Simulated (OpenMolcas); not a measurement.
# N2H (SMILES [N]=N), step by step

We compute the energy (UHF/STO-3G), then a single-point energy (CASSCF(5,5)/STO-3G), then a single-point energy (CASPT2(5,5)/STO-3G), then a single-point energy (SC-NEVPT2(5,5)/STO-3G), then a single-point energy (MRCI(5,5)/STO-3G) of N2H. 

The results are computed with OpenMolcas 26.06.

1 further run of the same task is left out (set aside as unsound or not needed).

### Step 1. The system as given

N2H: 3 atoms, total charge 0, spin state doublet. As SMILES, `[N]=N`. The N2–H3 distance was set to 2.074 Å, away from the relaxed value. At this shape a bond of the SMILES string is far longer than usual.

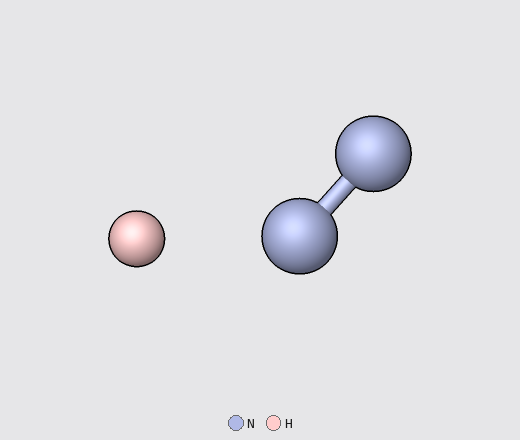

The structure, seen from a chosen angle (nitrogen light blue, hydrogen pink).

### Step 2. A single-point energy at UHF/STO-3G (run 1)

The input, step1.inp:

```
* HN2 Hartree-Fock
>>> EXPORT MOLCAS_PRINT=2
&GATEWAY
BasLib=$CurrDir
Coord
3
bohr
N      1.78405642    -3.12108301     0.65187803
N     -0.02700041    -2.26114424    -0.25133546
H     -0.89202632     1.56057363    -0.32593996
Basis=STO-3G
Group=NoSym
&SEWARD
&SCF
UHF
Spin=2
Scramble=0.25
PrOrbitals=1 1
```

The basis set STO-3G is read from a file made from the Basis Set Exchange's data (not shown).

The run is started by

```bash
export MOLCAS_MEM=1860
pymolcas step1.inp > step1.log
```

The log of the run:

```text
--- Start Module: gateway ---
[...]
--- Stop Module: gateway /rc=_RC_ALL_IS_WELL_ ---
--- Start Module: seward ---
[...]
      Basis functions           11
--- Stop Module: seward /rc=_RC_ALL_IS_WELL_ ---
--- Start Module: scf ---
[...]
       Convergence after  27 Iterations
[...]
::    Total SCF energy                               -107.9639798692
[...]
      Total spin, S                                     0.6761212419
[...]
      Total electronic charge=   15.000000
      Total            charge=   -0.000000
[...]
      Dipole Moment (debye):
      Origin of the operator (angstrom)=    0.4324   -1.3459    0.0963
                   X=  1.2554E-02               Y=  2.2059E-02               Z=  9.1909E-03           Total=  2.6994E-02
      Quadrupole Moment (debye*angstrom):
[...]
--- Stop Module: scf /rc=_RC_ALL_IS_WELL_ ---
[...]
```

Wall time 2 s (1 thread of Arm Neoverse V1, shared host); peak memory 0.37 GiB.

### Step 3. A single-point energy at CASSCF(5,5)/STO-3G (run 2)

The input, step2.inp:

```
* HN2 CASSCF

&GATEWAY
  BasLib=$CurrDir
  Coord
  3
  bohr
  N      1.78405642    -3.12108301     0.65187803
  N     -0.02700041    -2.26114424    -0.25133546
  H     -0.89202632     1.56057363    -0.32593996
  Basis=STO-3G
  Group=NoSym

&SEWARD

&RASSCF
  FileOrb=$CurrDir/step1.UnaOrb
  Spin=2
  Nactel=5 0 0
  Inactive=5
  Ras2=5
  OrbListing=Nothing
```

The basis set STO-3G is read from a file made from the Basis Set Exchange's data (not shown).

The run is started by

```bash
export MOLCAS_MEM=1860
pymolcas step2.inp > step2.log
```

The log of the run:

```text
--- Start Module: gateway ---
[...]
--- Stop Module: gateway /rc=_RC_ALL_IS_WELL_ ---
--- Start Module: seward ---
[...]
      Basis functions           11
--- Stop Module: seward /rc=_RC_ALL_IS_WELL_ ---
--- Start Module: rasscf ---
[...]
      Number of active orbitals                  5
[...]
      Spin quantum number                      0.5
[...]
      Active orbitals                            5
[...]
      Number of CSFs                            75
[...]
      Number of root(s) required                 1
[...]
      Convergence after 11 iterations
[...]
      printout of CI-coefficients larger than  0.05 for root  1
      energy=    -108.075960
      conf/sym  11111     Coeff  Weight
             1  22u00  -0.95383 0.90979
            30  20u20  -0.16299 0.02656
            35  ududu  -0.07041 0.00496
            36  uduud  -0.12160 0.01479
            41  02u02  -0.16625 0.02764
            66  uuudd   0.07888 0.00622
[...]
      Natural orbitals and occupation numbers for root  1
      sym 1:   1.905827   1.906630   1.000113   0.093234   0.094195
      ************************************************************************************************************************
      *                                                    Final results                                                     *
[...]
::    RASSCF root number  1 Total energy:   -108.07596027
[...]
      Total electronic charge=   15.000000
      Total            charge=   -0.000000
[...]
      Dipole Moment (debye):
      Origin of the operator (angstrom)=    0.4324   -1.3459    0.0963
                   X=  1.2919E-02               Y= -3.2536E-02               Z=  3.6811E-03           Total=  3.5200E-02
      Quadrupole Moment (debye*angstrom):
[...]
--- Stop Module: rasscf /rc=_RC_ALL_IS_WELL_ ---
[...]
```

Run time: 1.9 s. Hardware: 1 thread of Arm Neoverse V1, shared host; peak memory 0.37 GiB.

### Step 4. A single-point energy at CASPT2(5,5)/STO-3G (run 3)

The input, step3.input:

```
>>> EXPORT MOLCAS_PRINT=2
&GATEWAY
BasLib = $CurrDir
Coord
3
bohr
N      1.78405642    -3.12108301     0.65187803
N     -0.02700041    -2.26114424    -0.25133546
H     -0.89202632     1.56057363    -0.32593996
Basis = STO-3G
Group = NoSym
&SEWARD
&RASSCF
FileOrb = $CurrDir/step2.RasOrb
Spin = 2
Nactel = 5 0 0
Inactive = 5
Ras2 = 5
OrbListing = Nothing
&CASPT2
Imaginary = 0.1
Frozen = 2
```

The basis set STO-3G is read from a file made from the Basis Set Exchange's data (not shown).

The run is started by

```bash
export MOLCAS_MEM=1860
pymolcas step3.input > step3.log
```

The log of the run:

```text
--- Start Module: gateway ---

                                              &GATEWAY

                       available to each process: 1.9 GB of memory, 1 thread

 Basis Set     1 Label: N.STO-3G
 Basis set is read from library:.
 basistype.tbl is not found

 Basis Set     2 Label: H.STO-3G
 Basis set is read from library:.
 basistype.tbl is not found

++    Symmetry information:
      ---------------------

                    Character Table for C1

                             E
                    a        1  x, y, xy, Rz, z, xz, Ry, yz, Rx, I
--

++    Basis set information:
      ----------------------

      Basis set label: N.STO-3G.........

      Electronic valence basis set:
      ------------------
      Associated Effective Charge   7.000000 au
      Associated Actual Charge      7.000000 au
      Nuclear Model: Point charge

      Shell  nPrim  nBasis  Cartesian Spherical Contaminant
         s       6       2        X
         p       3       1        X

      Basis set label: H.STO-3G.........

[... 91 lines left out ...]
      Nuclear repulsion energy =   25.34713068
[... 76 lines left out ...]
      Convergence after  4 iterations
[... 10 lines left out ...]
      printout of CI-coefficients larger than  0.05 for root  1
[... 1 line left out ...]
      conf/sym  11111     Coeff  Weight
[... 12 lines left out ...]
      *                                                    Final results                                                     *
[... 6 lines left out ...]
      RASSCF energy for state  1                   -108.07596027
[... 12 lines left out ...]
::    RASSCF root number  1 Total energy:   -108.07596027
[... 29 lines left out ...]
      Dipole Moment (debye):
[... 28 lines left out ...]
      Spin density orbitals for root   1 are written to the SPDORB.1 file
[... 52 lines left out ...]
      Imaginary shift                            0.10
[... 3 lines left out ...]
--------------------------------------------------------------------------------
 Estimated memory requirements:
  POLY3 :                   254030
  RHS:                      258787
  SIGMA :                   251500
  PRPCTL:                        0
 Available workspace:    232488718

++ CASPT2 computation for group   1

********************************************************************************
 Multi-State initialization phase begins for group   1
--------------------------------------------------------------------------------
********************************************************************************
 Compute H0 matrices for state    1
--------------------------------------------------------------------------------
--------------------------------------------------------------------------------
 H0 matrices have been computed.

********************************************************************************
  CASPT2 EQUATION SOLUTION
--------------------------------------------------------------------------------
 Invalid disk address                    -8
 I/O error in DaFile_checkarg
 Unit =                    45

--- Stop Module: caspt2 /rc=-6 ---

.########################.
.# Non-zero return code #.
.########################.

    Timing: Wall=1.58 User=1.11 System=0.41
```

It took 1.8 s on 1 thread of Arm Neoverse V1, shared host; peak memory 0.37 GiB.

The job broke off with an error.

### Step 5. A single-point energy at SC-NEVPT2(5,5)/STO-3G (run 4)

The input, step4.input:

```
&GATEWAY
 BasLib
 $CurrDir
 Coord
 3
 bohr
 N      1.78405642    -3.12108301     0.65187803
 N     -0.02700041    -2.26114424    -0.25133546
 H     -0.89202632     1.56057363    -0.32593996
 Basis
 STO-3G
 Group
 NoSym

&SEWARD

&RASSCF
 FileOrb
 $CurrDir/step2.RasOrb
 Spin
 2
 Nactel
 5 0 0
 Inactive
 5
 Ras2
 5
 OrbListing
 Nothing

&CASPT2
 SC-NEVPT2
 Frozen
 2
```

The basis set STO-3G is read from a file made from the Basis Set Exchange's data (not shown).

The run is started by

```bash
export MOLCAS_MEM=1860
pymolcas step4.input > step4.log
```

The log of the run:

```text
--- Start Module: gateway ---
[...]
--- Stop Module: gateway /rc=_RC_ALL_IS_WELL_ ---
[...]
      Basis functions           11
[...]
--- Start Module: rasscf ---
[...]
      Number of active orbitals                  5
[...]
      Spin quantum number                      0.5
[...]
      Active orbitals                            5
[...]
      Number of CSFs                            75
[...]
      Number of root(s) required                 1
[...]
      Convergence after  4 iterations
[...]
      printout of CI-coefficients larger than  0.05 for root  1
      energy=    -108.075960
      conf/sym  11111     Coeff  Weight
             1  22u00  -0.95383 0.90979
            30  20u20  -0.16299 0.02656
            35  ududu  -0.07041 0.00496
            36  uduud  -0.12160 0.01479
            41  02u02  -0.16625 0.02764
            66  uuudd   0.07888 0.00622
[...]
      Natural orbitals and occupation numbers for root  1
      sym 1:   1.905827   1.906630   1.000113   0.093234   0.094195
      ************************************************************************************************************************
      *                                                    Final results                                                     *
[...]
::    RASSCF root number  1 Total energy:   -108.07596027
[...]
      Total electronic charge=   15.000000
      Total            charge=   -0.000000
[...]
      Dipole Moment (debye):
      Origin of the operator (angstrom)=    0.4324   -1.3459    0.0963
                   X=  1.2906E-02               Y= -3.2564E-02               Z=  3.6711E-03           Total=  3.5220E-02
      Quadrupole Moment (debye*angstrom):
[...]
--- Stop Module: rasscf /rc=_RC_ALL_IS_WELL_ ---
--- Start Module: caspt2 ---
[...]
 ###    WARNING: User changed nr of frozen orbitals.                         ###
 ###############################################################################
[...]
      E2 (Variational):          -0.0462468112
[...]
      E2 (Variational):          -0.0461126127
      Total energy:            -108.1220728832
[...]
      Reference weight:           0.98325
[...]
::    SC-NEVPT2 Root  1     Total energy:   -108.12207288
[...]
--- Stop Module: caspt2 /rc=_RC_ALL_IS_WELL_ ---
[...]
```

Run time: 1.8 s. Hardware: 1 thread of Arm Neoverse V1, shared host; peak memory 0.37 GiB.

### Step 6. A single-point energy at MRCI(5,5)/STO-3G (run 5)

The input, step5.inp:

```
&GATEWAY
 BASLIB=$CurrDir
 COORD
 3
 bohr
 N      1.78405642    -3.12108301     0.65187803
 N     -0.02700041    -2.26114424    -0.25133546
 H     -0.89202632     1.56057363    -0.32593996
 BASIS=STO-3G
 GROUP=NoSym

&SEWARD

&RASSCF
 FILEORB=$CurrDir/step2.RasOrb
 SPIN=2
 NACTEL=5 0 0
 INACTIVE=5
 RAS2=5
 ORBLISTING=Nothing

&MOTRA
 LUMORB
 FROZEN=2

&GUGA
 ELECTRONS=11
 SPIN=2
 INACTIVE=3
 ACTIVE=5
 CIALL=1

&MRCI
 SDCI
```

The basis set STO-3G is read from a file made from the Basis Set Exchange's data (not shown).

The run is started by

```bash
export MOLCAS_MEM=1860
pymolcas step5.inp > step5.log
```

The log of the run:

```text
--- Start Module: gateway ---
[...]
--- Stop Module: gateway /rc=_RC_ALL_IS_WELL_ ---
[...]
      Basis functions           11
[...]
      Number of active orbitals                  5
[...]
      Spin quantum number                      0.5
[...]
      Active orbitals                            5
[...]
      Number of CSFs                            75
[...]
      Number of root(s) required                 1
[...]
      Convergence after  4 iterations
[...]
      printout of CI-coefficients larger than  0.05 for root  1
      energy=    -108.075960
      conf/sym  11111     Coeff  Weight
             1  22u00  -0.95383 0.90979
            30  20u20  -0.16299 0.02656
            35  ududu  -0.07041 0.00496
            36  uduud  -0.12160 0.01479
            41  02u02  -0.16625 0.02764
            66  uuudd   0.07888 0.00622
[...]
      Natural orbitals and occupation numbers for root  1
      sym 1:   1.905827   1.906630   1.000113   0.093234   0.094195
      ************************************************************************************************************************
      *                                                    Final results                                                     *
[...]
::    RASSCF root number  1 Total energy:   -108.07596027
[...]
      Dipole Moment (debye):
      Origin of the operator (angstrom)=    0.4324   -1.3459    0.0963
                   X=  1.2906E-02               Y= -3.2564E-02               Z=  3.6711E-03           Total=  3.5220E-02
      Quadrupole Moment (debye*angstrom):
[...]
      *** WARNING: Default frozen orbitals is overwritten by user input.
      *** Default values:   2
[...]
--- Start Module: guga ---
[...]
--- Stop Module: guga /rc=_RC_ALL_IS_WELL_ ---
--- Start Module: mrci ---
[...]
       (But an ACPF correction will be computed)
       USE THE DEFAULT ACPF G-VALUE GFAC=  0.18181818181818182
[...]
                      CI ENERGY:  -108.13439715
[...]
                ACPF CORRECTION:    -0.00141118
[...]
      Total electronic charge=   15.000000
      Total            charge=   -0.000000
[...]
     ACPF CORRECTION:     -0.00141118
[...]
  CI State   1     Total energy:   -108.13439715     QDav:     -0.00173408     QACPF:     -0.00141118
[...]
--- Stop Module: mrci /rc=_RC_ALL_IS_WELL_ ---
[...]
```

Wall time 3.6 s (1 thread of Arm Neoverse V1, shared host); peak memory 0.37 GiB.

### Step 7. What came out

| quantity | value |
| --- | --- |
| run 1, UHF/STO-3G: total energy | -107.96398 Eh |
| run 1, UHF/STO-3G: dipole moment | 0.03 D |
| run 1, UHF/STO-3G: HOMO energy (highest over α and β) | -11.59 eV |
| run 1, UHF/STO-3G: LUMO energy (lowest over α and β) | 7.06 eV |
| run 1, UHF/STO-3G: ⟨S²⟩ | 1.133 |
| run 2, CASSCF(5,5)/STO-3G: total energy | -108.07596 Eh |
| run 2, CASSCF(5,5)/STO-3G: dipole moment (CASSCF density) | 0.04 D |
| run 4, SC-NEVPT2(5,5)/STO-3G: total energy | -108.12207 Eh |
| run 4, SC-NEVPT2(5,5)/STO-3G: dipole moment (CASSCF density) | 0.04 D |
| run 5, MRCI(5,5)/STO-3G: total energy | -108.13440 Eh |
| run 5, MRCI(5,5)/STO-3G: dipole moment (CASSCF density) | 0.04 D |
| run 3, CASPT2(5,5)/STO-3G | no result (crashed) |

What this shows: ⟨S²⟩ (run 1, UHF/STO-3G) is 1.13 where a pure doublet has 0.75: the reference is spin-contaminated. 1 of the 5 runs did not end normally.
